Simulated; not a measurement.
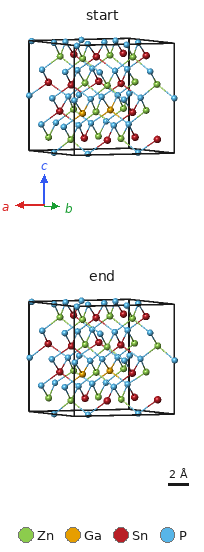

The structure of a defect cell of composition Zn₁₆Ga₂Sn₁₄P₃₂ before (top) and after (bottom) a relaxation, at one scale.

A ball-and-stick model of the cell of the calculation (origin shifted), seen from a free direction.

The atoms of the start lie slightly off their symmetric places, so part of the fall in energy undoes that.

Theory: DFT, PBEsol, PAW, plane waves. Settings: plane-wave cutoff 420 eV; k-point mesh 1 × 1 × 1; mesh shifted by (0.25, 0.25, 0.25); collinear spin; atoms relaxed in a fixed cell; force threshold 0.03 eV/Å; at most 80 steps.

Summarise the run.

After 5 geometry steps the energy has fallen by 1.094 eV per cell of the calculation. The largest force component goes from 0.98 to 0.02 eV/Å. A P atom moves most: 0.17 Å along [−2 −1 −3]. Largest moves by element: P 0.17 Å, Sn 0.11 Å, Zn 0.10 Å, Ga 0.06 Å. The cell stays as it was. Some distances before and after: Ga–P 2.563 → 2.373 Å, Ga–P 2.540 → 2.372 Å, Ga–P 2.558 → 2.406 Å, Ga–P 2.515 → 2.380 Å. Among the angles between lasting bonds that change: P–Zn–P 104.7° → 114.6°, P–Zn–P 105.4° → 114.3°, P–Zn–P 105.9° → 114.7°. The program noted that the starting moments weren't kept.

The run behind this (64 atoms in its input, 3 SCF iterations) needed 6.8 s of wall time on one NVIDIA GB200 GPU, with 8 threads of Arm Neoverse V2. Command: `dft run in.yaml --threads 8 --pin off --max-ram 118750MiB --runs-dir r --events-out ev --progress --plain --backend cuda --devices 0, --max-vram 170GiB`. The host was shared, so the time is rough. The program was a development build.
